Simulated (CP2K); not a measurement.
# PBE0/TZV2P-MOLOPT-PBE0-GTH (core potential) run of SnSiH6O (SMILES [SiH3][O][SnH3])

What is the energy change on altering one bond length of SnSiH6O at PBE0/TZV2P-MOLOPT-PBE0-GTH (core potential)? 

Program for the calculation: CP2K 2026.2.

6 further runs of the same task are left out: 1 that didn't finish, 5 set aside as unsound or not needed.

## 1. Starting point

SnSiH6O: 9 atoms, total charge 0, spin state singlet. SMILES: `[SiH3][O][SnH3]`. The shape is that of a PBE0-D4/def2-TZVP optimisation.

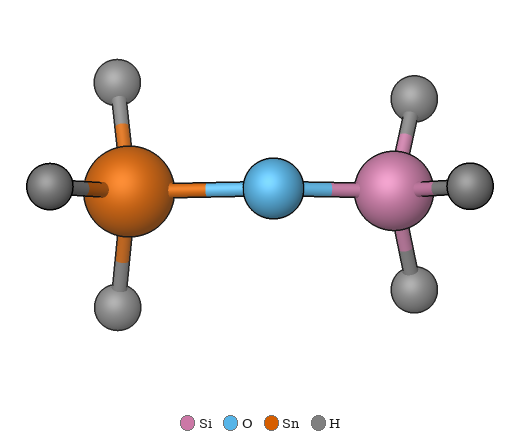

The structure, seen from a chosen angle (silicon pink, oxygen blue, tin orange, hydrogen grey).

## 2. The energy at PBE0/TZV2P-MOLOPT-PBE0-GTH (core potential)

gas.inp reads:

```
&GLOBAL
  PROJECT gas
  RUN_TYPE ENERGY
  PRINT_LEVEL MEDIUM
&END GLOBAL
&FORCE_EVAL
  METHOD Quickstep
  &DFT
    BASIS_SET_FILE_NAME BASIS_MOLOPT_UZH
    BASIS_SET_FILE_NAME BASIS_ADMM_UZH
    POTENTIAL_FILE_NAME POTENTIAL_UZH
    CHARGE 0
    MULTIPLICITY 1
    &QS
      METHOD GPW
      EPS_DEFAULT 1.0E-10
    &END QS
    &MGRID
      CUTOFF 400
      REL_CUTOFF 50
      NGRIDS 4
    &END MGRID
    ! cluster boundary conditions
    &POISSON
      PERIODIC NONE
      POISSON_SOLVER MULTIPOLE
    &END POISSON
    &SCF
      SCF_GUESS ATOMIC
      EPS_SCF 1.0E-06
      MAX_SCF 150
      ADDED_MOS 5
      &DIAGONALIZATION
        ALGORITHM STANDARD
      &END DIAGONALIZATION
      &MIXING
        METHOD DIRECT_P_MIXING
        ALPHA 0.4
      &END MIXING
    &END SCF
    ! exchange and correlation
    &XC
      &XC_FUNCTIONAL
        &PBE
          SCALE_X 0.75
          SCALE_C 1.0
        &END PBE
      &END XC_FUNCTIONAL
      &HF
        FRACTION 0.25
        &SCREENING
          EPS_SCHWARZ 1.0E-09
          SCREEN_ON_INITIAL_P F
        &END SCREENING
        &INTERACTION_POTENTIAL
          POTENTIAL_TYPE COULOMB
        &END INTERACTION_POTENTIAL
        &MEMORY
          MAX_MEMORY 1050
        &END MEMORY
      &END HF
    &END XC
    &AUXILIARY_DENSITY_MATRIX_METHOD
      ADMM_TYPE ADMMS
      EXCH_CORRECTION_FUNC PBEX
    &END AUXILIARY_DENSITY_MATRIX_METHOD
    ! extra output
    &PRINT
      &MOMENTS
        PERIODIC F
        REFERENCE COM
        MAX_MOMENT 1
      &END MOMENTS
      &MO ON
        ENERGIES T
        OCCUPATION_NUMBERS T
        NDIGITS 6
        &EACH
          QS_SCF 0
        &END EACH
        ADD_LAST NUMERIC
      &END MO
      &HIRSHFELD OFF
      &END HIRSHFELD
    &END PRINT
  &END DFT
  &SUBSYS
    ! box in angstrom
    &CELL
      ABC [angstrom] 11.3 11.5 11.5
      PERIODIC NONE
    &END CELL
    &COORD
      UNIT bohr
      Si    -1.3369812     2.0906040    -1.8175386
      O      1.0385935     0.4397393    -0.7766774
      Sn     1.5818897    -2.1650592     1.8073341
      H     -3.3750509     0.4310465    -2.8383686
      H     -0.4403062     3.7872001    -3.8671355
      H     -2.4747853     3.6611554     0.2290348
      H      4.7124100    -2.8342112     1.5682837
      H     -0.3136945    -4.6504270     1.0293338
      H      0.7749767    -0.8473532     4.6336085
    &END COORD
    &TOPOLOGY
      &CENTER_COORDINATES
      &END CENTER_COORDINATES
    &END TOPOLOGY
    &KIND Si
      BASIS_SET ORB TZV2P-MOLOPT-PBE0-GTH-q4
      BASIS_SET AUX_FIT admm-tzp-q4
      POTENTIAL GTH-PBE0-q4
    &END KIND
    &KIND O
      BASIS_SET ORB TZV2P-MOLOPT-PBE0-GTH-q6
      BASIS_SET AUX_FIT admm-tzp-q6
      POTENTIAL GTH-PBE0-q6
    &END KIND
    &KIND Sn
      BASIS_SET ORB TZV2P-MOLOPT-PBE0-GTH-q4
      BASIS_SET AUX_FIT admm-tzp-q4
      POTENTIAL GTH-PBE0-q4
    &END KIND
    &KIND H
      BASIS_SET ORB TZV2P-MOLOPT-PBE0-GTH-q1
      BASIS_SET AUX_FIT admm-tzp-q1
      POTENTIAL GTH-PBE0-q1
    &END KIND
  &END SUBSYS
&END FORCE_EVAL
```

Command:

```bash
OMP_NUM_THREADS=1 cp2k.psmp gas.inp > gas.out
```

Standard output:

```text
CP2K| version string:                                       CP2K version 2026.2
[...]
 GLOBAL| Method name                                                        CP2K
[...]
 GLOBAL| Run type                                                         ENERGY
[...]
 DFT| Spin restricted Kohn-Sham (RKS) calculation                            RKS
 DFT| Multiplicity                                                             1
[...]
 DFT| Charge                                                                   0
[...]
 FUNCTIONAL| PBE:
 QS| Method:                                                                 GPW
[...]
 QS| Density cutoff [a.u.]:                                                200.0
[...]
 QS| Relative density cutoff [a.u.]:                                        25.0
[...]
                             - Atoms:                                          9
[...]
                             - Spherical basis functions:                    171
[...]
 Number of electrons:                                                         20
[...]
     1 P_Mix/Diag. 0.40E+00    4.7     2.79376841       -24.7570090121 -2.48E+01
[...]
    15 DIIS/Diag.  0.11E-05    3.6     0.00000058       -26.9676883302 -1.55E-11
  *** SCF run converged in    15 steps ***
[...]
  Overlap energy of the core charge distribution:               0.00000163714596
  Self energy of the core charge distribution:                -67.21667720628820
  Core Hamiltonian energy:                                     18.52973672057110
  Hartree energy:                                              29.57568042446396
  Exchange-correlation energy:                                 -6.05301146535279
  Hartree-Fock Exchange energy:                                -1.80341844073098
  Total energy:                                               -26.96768833019092
[...]
                     Mulliken Population Analysis
 #  Atom  Element  Kind  Atomic population                           Net charge
       1     Si       1          3.528995                              0.471005
       2     O        2          6.763612                             -0.763612
       3     Sn       3          3.286174                              0.713826
       4     H        4          1.083746                             -0.083746
       5     H        4          1.069185                             -0.069185
       6     H        4          1.083613                             -0.083613
       7     H        4          1.058569                             -0.058569
       8     H        4          1.063222                             -0.063222
       9     H        4          1.062883                             -0.062883
 # Total charge                             20.000000                 -0.000000
[...]
  Dipole moment [Debye]
    X=  0.3623644E+00 Y= -0.1523214E+01 Z=  0.1501642E+01  Total=      2.1694277
 ENERGY| Total FORCE_EVAL ( QS ) energy [hartree]            -26.967688330190917
[...]
```

Run time: 56 s. Hardware: 1 thread of Arm Neoverse V2, shared host; peak memory 1.3 GiB.

## 3. The distorted shape, same level

run.inp reads:

```
&GLOBAL
    PROJECT_NAME run
    RUN_TYPE ENERGY
    PRINT_LEVEL MEDIUM
&END GLOBAL

&FORCE_EVAL
    METHOD QUICKSTEP
    &DFT
        BASIS_SET_FILE_NAME BASIS_MOLOPT_UZH
        BASIS_SET_FILE_NAME BASIS_ADMM_UZH
        POTENTIAL_FILE_NAME POTENTIAL_UZH
        CHARGE 0
        MULTIPLICITY 1
        &QS
            METHOD GPW
            EPS_DEFAULT 1.0E-10
        &END QS
        &MGRID
            CUTOFF 400
            REL_CUTOFF 50
            NGRIDS 4
        &END MGRID
        &POISSON
            PERIODIC NONE
            POISSON_SOLVER MULTIPOLE
        &END POISSON
        &SCF
            SCF_GUESS ATOMIC
            EPS_SCF 1.0E-06
            MAX_SCF 40
            &OT ON
                MINIMIZER DIIS
                PRECONDITIONER FULL_ALL
            &END OT
            &OUTER_SCF
                EPS_SCF 1.0E-06
                MAX_SCF 8
            &END OUTER_SCF
        &END SCF
        &XC
            &XC_FUNCTIONAL
                &PBE
                    SCALE_X 0.75
                    SCALE_C 1.0
                &END PBE
            &END XC_FUNCTIONAL
            &HF
                FRACTION 0.25
                &SCREENING
                    EPS_SCHWARZ 1.0E-09
                    SCREEN_ON_INITIAL_P F
                &END SCREENING
                &INTERACTION_POTENTIAL
                    POTENTIAL_TYPE COULOMB
                &END INTERACTION_POTENTIAL
                &MEMORY
                    MAX_MEMORY 1050
                &END MEMORY
            &END HF
        &END XC
        &AUXILIARY_DENSITY_MATRIX_METHOD
            ADMM_TYPE ADMMS
            EXCH_CORRECTION_FUNC PBEX
        &END AUXILIARY_DENSITY_MATRIX_METHOD
        &PRINT
            &MOMENTS
                PERIODIC F
                REFERENCE COM
                MAX_MOMENT 1
            &END MOMENTS
            &MO_CUBES
                NLUMO 5
                NHOMO -1
                WRITE_CUBE F
            &END MO_CUBES
            &HIRSHFELD OFF
            &END HIRSHFELD
        &END PRINT
    &END DFT
    &SUBSYS
        &CELL
            ABC [angstrom] 11.3 12.2 12.4
            PERIODIC NONE
        &END CELL
        &COORD
            Si    -1.087097     0.388066    -0.094127
            O      0.170003    -0.485534     0.456673
            Sn     0.457503    -1.863934     1.824073
            H     -2.165597    -0.490134    -0.634327
            H     -0.233000     2.004100    -2.046400
            H     -1.689197     1.219166     0.988873
            H      2.114103    -2.218034     1.697573
            H     -0.545597    -3.179134     1.412373
            H      0.030503    -1.166634     3.319673
        &END COORD
        &TOPOLOGY
            &CENTER_COORDINATES
            &END CENTER_COORDINATES
        &END TOPOLOGY
        &KIND Si
            BASIS_SET ORB TZV2P-MOLOPT-PBE0-GTH-q4
            BASIS_SET AUX_FIT admm-tzp-q4
            POTENTIAL GTH-PBE0-q4
        &END KIND
        &KIND O
            BASIS_SET ORB TZV2P-MOLOPT-PBE0-GTH-q6
            BASIS_SET AUX_FIT admm-tzp-q6
            POTENTIAL GTH-PBE0-q6
        &END KIND
        &KIND Sn
            BASIS_SET ORB TZV2P-MOLOPT-PBE0-GTH-q4
            BASIS_SET AUX_FIT admm-tzp-q4
            POTENTIAL GTH-PBE0-q4
        &END KIND
        &KIND H
            BASIS_SET ORB TZV2P-MOLOPT-PBE0-GTH-q1
            BASIS_SET AUX_FIT admm-tzp-q1
            POTENTIAL GTH-PBE0-q1
        &END KIND
    &END SUBSYS
&END FORCE_EVAL
```

Command:

```bash
OMP_NUM_THREADS=1 cp2k.psmp run.inp > run.out
```

Standard output (excerpt; [...] marks lines left out):

```text
CP2K| version string:                                       CP2K version 2026.2
[...]
 GLOBAL| Method name                                                        CP2K
[...]
 GLOBAL| Run type                                                         ENERGY
[...]
 DFT| Spin restricted Kohn-Sham (RKS) calculation                            RKS
 DFT| Multiplicity                                                             1
[...]
 DFT| Charge                                                                   0
[...]
 FUNCTIONAL| PBE:
 QS| Method:                                                                 GPW
[...]
 QS| Density cutoff [a.u.]:                                                200.0
[...]
 QS| Relative density cutoff [a.u.]:                                        25.0
[...]
                             - Atoms:                                          9
[...]
                             - Spherical basis functions:                    171
[...]
 Number of electrons:                                                         20
[...]
     1 OT DIIS     0.15E+00    4.8     0.10748353       -24.9921680853 -2.50E+01
[...]
     9 OT DIIS     0.15E+00    3.6     0.00000077       -26.8471463821 -1.36E-09
  *** SCF run converged in     9 steps ***
[...]
  Overlap energy of the core charge distribution:               0.00000162380952
  Self energy of the core charge distribution:                -67.21667720628820
  Core Hamiltonian energy:                                     18.24313036638747
  Hartree energy:                                              29.82308956527426
  Exchange-correlation energy:                                 -5.93941097874660
  Hartree-Fock Exchange energy:                                -1.75727975249289
  Total energy:                                               -26.84714638205644
[...]
                     Mulliken Population Analysis
 #  Atom  Element  Kind  Atomic population                           Net charge
       1     Si       1          3.606211                              0.393789
       2     O        2          6.727762                             -0.727762
       3     Sn       3          3.279668                              0.720332
[...]
  Dipole moment [Debye]
    X= -0.1973558E+00 Y= -0.3100986E+01 Z=  0.3317977E+01  Total=      4.5457710
[...]
 HOMO - LUMO gap [eV] :    4.543718
 ENERGY| Total FORCE_EVAL ( QS ) energy [hartree]            -26.847146382056444
[...]
```

Wall time 5.6 min (1 thread of Arm Neoverse V2, shared host); peak memory 1.4 GiB.

## 4. Results

At PBE0/TZV2P-MOLOPT-PBE0-GTH (core potential):

| quantity | value |
| --- | --- |
| first shape: total energy | -26.96769 Eh |
| first shape: dipole moment | 2.17 D |
| first shape: HOMO energy | -8.18 eV |
| first shape: LUMO energy | -0.70 eV |
| first shape: HOMO–LUMO gap | 7.48 eV |
| distorted shape: total energy | -26.84715 Eh |
| distorted shape: dipole moment | 4.55 D |
| distorted shape: HOMO energy | -6.56 eV |
| distorted shape: LUMO energy | -2.02 eV |
| distorted shape: HOMO–LUMO gap | 4.54 eV |
| energy change with the Si1–H5 bond stretched from 1.486 to 2.674 Å | 3.280 eV |

With the Si1–H5 bond stretched from 1.486 to 2.674 Å the energy rises by 3.28 eV (76 kcal/mol). A restricted reference can't describe the breaking bond well at this length.
